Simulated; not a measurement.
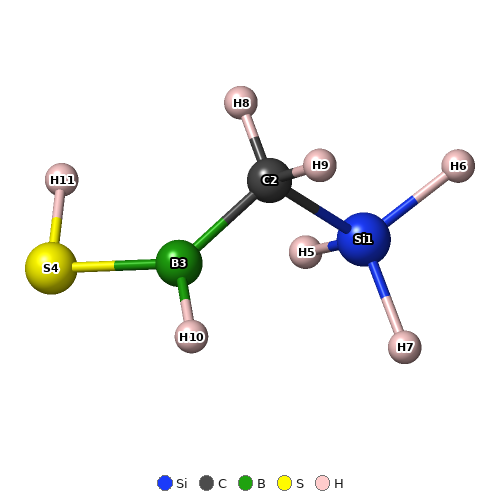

The system is CH₇BSSi, SMILES [SiH3]CBS; the picture shows the reference structure. The first coordinate is: dihedral C2–B3–S4–H11; the second: dihedral Si1–C2–B3–S4. Nothing is relaxed (all other coordinates rigid). Grid: 9 × 9 points. Points are written as (first, second). Energies are in kJ/mol, from the relaxed molecule at the same level. Energies and slopes of some neighbouring points disagree (a jump in structure or state, or too coarse a mesh). Method: RKS PBE-D4/def2-SVP.

Its coordinates:

```yaml
atoms:
  - { symbol: Si, position_ang: [-0.8594, 1.2312, 0.0680] }
  - { symbol: C, position_ang: [0.3499, -0.0750, 0.7549] }
  - { symbol: B, position_ang: [1.1180, -0.7189, -0.4389] }
  - { symbol: S, position_ang: [0.6265, -2.2052, -1.3125] }
  - { symbol: H, position_ang: [-1.9240, 0.5620, -0.7583] }
  - { symbol: H, position_ang: [-1.5230, 1.9671, 1.2026] }
  - { symbol: H, position_ang: [-0.1346, 2.2293, -0.7924] }
  - { symbol: H, position_ang: [-0.2581, -0.7890, 1.3496] }
  - { symbol: H, position_ang: [1.0344, 0.4743, 1.4357] }
  - { symbol: H, position_ang: [2.1061, -0.1967, -0.9212] }
  - { symbol: H, position_ang: [-0.4702, -2.5363, -0.5669] }
```

Range: dihedral C2–B3–S4–H11 from −180 to 140°; dihedral Si1–C2–B3–S4 from −180 to 140°.

Predict the map.

Answer. The lowest grid point is at (−180°, −100°), 4.6 kJ/mol from the relaxed molecule at the same level. Some other grid points that lie below all their computed neighbours, which need not make them true minima: (−20°, −100°) (1.3 kJ/mol higher); (−180°, 100°) (2.0 kJ/mol higher); (−20°, 100°) (4.9 kJ/mol higher). The highest grid point, (−100°, −180°), lies 107 kJ/mol above the lowest.

```csv
"dihedral Si1–C2–B3–S4 ↓, dihedral C2–B3–S4–H11 →",−180,−140,−100,−60,−20,20,60,100,140
140,15,44,98,71,18,21,77,101,44
100,7,33,84,60,10,11,63,87,35
60,13,43,92,66,15,18,72,92,38
20,25,58,112,82,38,38,89,110,54
−20,25,57,108,79,30,39,87,106,51
−60,11,42,92,62,12,17,72,88,36
−100,5,37,86,55,6,11,65,81,28
−140,14,48,102,71,18,21,77,97,41
−180,24,56,112,82,28,31,89,111,53
```

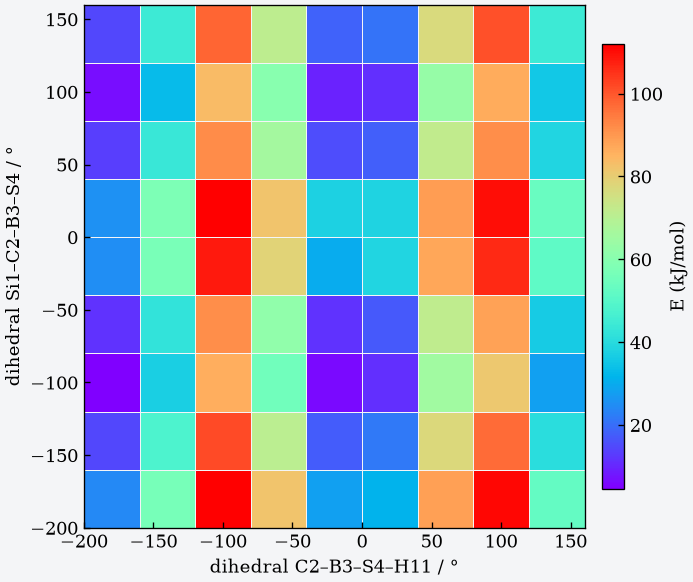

Drawn: one coloured cell a grid point.

Each point was launched as `dft run input.yaml --threads 1 --pin off --max-ram 2560MiB --backend cpu --events-out ev --progress --plain --runs-dir out`. Time for the 81 points that were run: 21 min on 1 thread of Arm Neoverse N1, with other jobs on the host.
